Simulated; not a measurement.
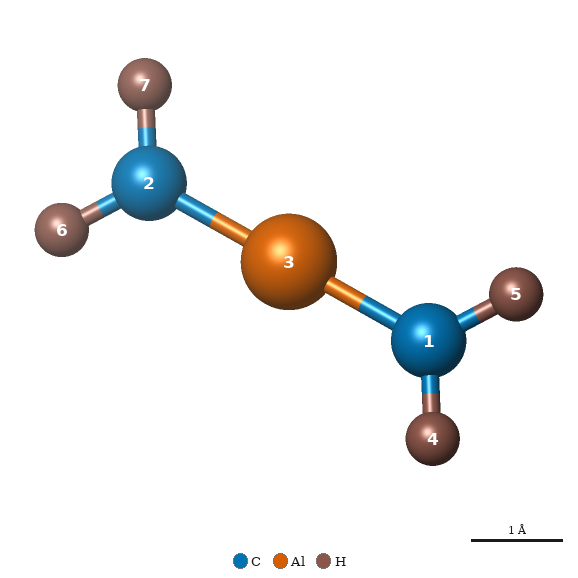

The atoms are numbered. State: neutral, doublet. Computed geometry: PBE-D4/def2-SVP optimisation. No frequency run is at hand to confirm it as a minimum.

Give these bond angles: Al3–C1–H4, H4–C1–H5, C1–Al3–C2.

```csv
angle,degrees
Al3–C1–H4,123.2
H4–C1–H5,113.6
C1–Al3–C2,179.9
```

The calculation behind this (7 atoms in its input) took 17 s of wall time on 2 threads of Arm Neoverse V1. The host was shared with other jobs. The program was a development build.
